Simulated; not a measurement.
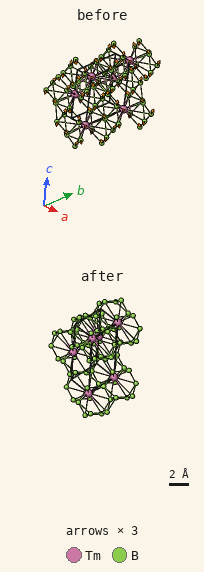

The structure of solid TmB₄ (a generated structure, set up in P1) (coarse preliminary run) before (top) and after (bottom) a relaxation, at one scale. The orange arrows give the displacements (the part carried along by the change of the cell is left out), magnified 3 times.

Style: ball-and-stick. Shown: the cell of the calculation, slightly off an axis.

The calculation used an electronic-structure code, DFT PBE, scalar-relativistic, plane waves, PAW; 4f electrons in the core of a trivalent norm-conserving potential.

Input
```yaml
crystal:
  lattice:
    - [-2.9678965218, 2.9490464093, -1.4544986382]
    - [2.9807684867, 2.9160953972, -1.5469304103]
    - [0.0916459539, 0.0338576824, -5.9345621066]
  atoms:
    - { symbol: Tm, position: [-0.025178326, 0.0043673961, 1.0069646805] }
    - { symbol: Tm, position: [0.0158890018, 0.0076700471, 0.4972182834] }
    - { symbol: B, position: [0.3434535859, 0.6340020919, 0.7531783898] }
    - { symbol: B, position: [0.3661321271, 0.6437130675, 0.2479197007] }
    - { symbol: B, position: [0.3495600166, 0.366095094, 0.5774329153] }
    - { symbol: B, position: [0.361713056, 0.3645061332, 0.0751265702] }
    - { symbol: B, position: [0.6490219521, 0.3496595975, 0.7455954205] }
    - { symbol: B, position: [0.6404725428, 0.3439568579, 0.2491749372] }
    - { symbol: B, position: [0.63544597, 0.6500929908, 0.9152381181] }
    - { symbol: B, position: [0.6634900737, 0.635936724, 0.4321509843] }
basis:
  ecutwfc: 690
kpoints:
  mp_grid: { grid: [6, 6, 4] }
hamiltonian:
  xc: pbe
  pseudopotentials:
    kind: paw
    paw: { Tm: "pseudopotentials/pbe/nc/lanthanide_3plus/Tm.nc.paw" }
scf:
  occupations: { method: gaussian, width: 0.2 }
  lower_state_search: "off"
output:
  forces: true
  stress: true
  eigenvalues: true
relax:
  adjacent_minimum: "off"
  f_tol: 0.025
  max_steps: 60
  cell: { stress_tol: 0.25 }
```

Run as
```bash
dft run input.yaml --threads 1 --pin off --max-ram 2560MiB --backend cpu --events-out ev --progress --plain --runs-dir out
```

Q: Describe what moved and what it gained.

A: The run was cut off at its time limit before the relaxation converged, so the last structure is only a point on the way. The energy falls by 7.053 eV per cell of the calculation in 11 geometry steps. The largest force component goes from 1 to 0.088 eV/Å. The pressure goes from 1.16 to 0.54 GPa. B10 moves most relative to the cell: 0.28 Å along [−1 1 −2]. By element the largest moves are B 0.28 Å, Tm 0.14 Å. Cell: a 4.430 → 5.296 Å (+19.6 %), b 4.448 → 3.208 Å (−27.9 %), c 5.935 → 6.434 Å (+8.4 %), α 68.8° → 59.9°, β 71.2° → 81.6°, γ 84.2° → 85.9°. Volume −9.4 %. Among the contacts that change: Tm1–Tm1 4.448 → 3.208 Å, Tm1–Tm2 4.375 → 3.206 Å, B3–B5 3.039 → 1.879 Å, B4–B6 2.992 → 1.881 Å. Within 0.06 Å the space group is P1 at the start and C2/m at the end; at a tighter tolerance small leftover displacements or strains of the cell lower it. The run took 9.7 min on 1 thread of Arm Neoverse V1, with other jobs on the host, peak memory 0.62 GiB.
